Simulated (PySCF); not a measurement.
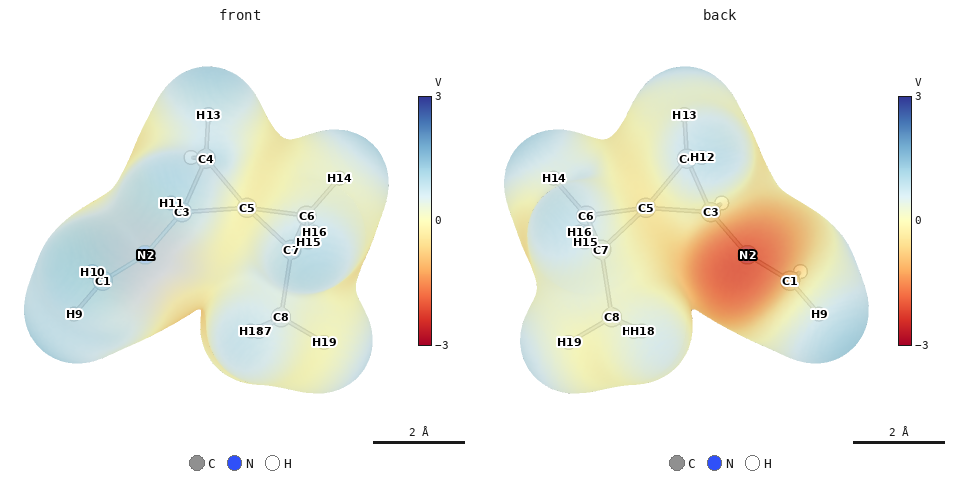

Figure. C7H11N. The electrostatic potential painted on the density surface at 0.004 e/bohr³, seen from the front and from behind; the colour scale runs from red (negative) to blue (positive).

Geometry: PBE0-D3(BJ)/def2-SVP.

These are results of PySCF, CAM-B3LYP/def2-SVPD, SCF density, gas phase, not measurements.

```xyz
19

C     2.2324    0.4264   -1.7147
N     1.2518   -0.2103   -1.2327
C     1.1481   -0.3461    0.1678
C     0.5358   -1.6438    0.6875
C    -0.2170   -0.3847    0.7532
C    -0.9761    0.4170    1.7381
C    -1.5419    0.1336    0.3571
C    -1.6606    1.2311   -0.6654
H     2.3211    0.5414   -2.8038
H     3.0276    0.8835   -1.0923
H     1.9487    0.1030    0.7791
H     0.2558   -2.3710   -0.0796
H     0.9623   -2.0606    1.6049
H    -1.4167   -0.0981    2.5971
H    -0.6368    1.4379    1.9424
H    -2.3445   -0.6135    0.3292
H    -0.8325    1.9496   -0.5672
H    -1.6168    0.8216   -1.6859
H    -2.6067    1.7834   -0.5512
```

Question: Where is the surface potential most negative and most positive?

Answer: The most negative region (about −2.0 V) lies over N2, the most positive (about +1.2 V) over H9 and H10. N2 is a likely acceptor of a hydrogen bond.

Question: What dipole moment does the calculation give?

Answer: Its dipole moment is 1.21 D.

Cost: the TDDFT CAM-B3LYP/def2-SVPD run behind this (19 atoms in its input) took 2.4 min on one thread of Arm Neoverse N1, with a peak memory of 1.2 GiB. The host was shared with other jobs.
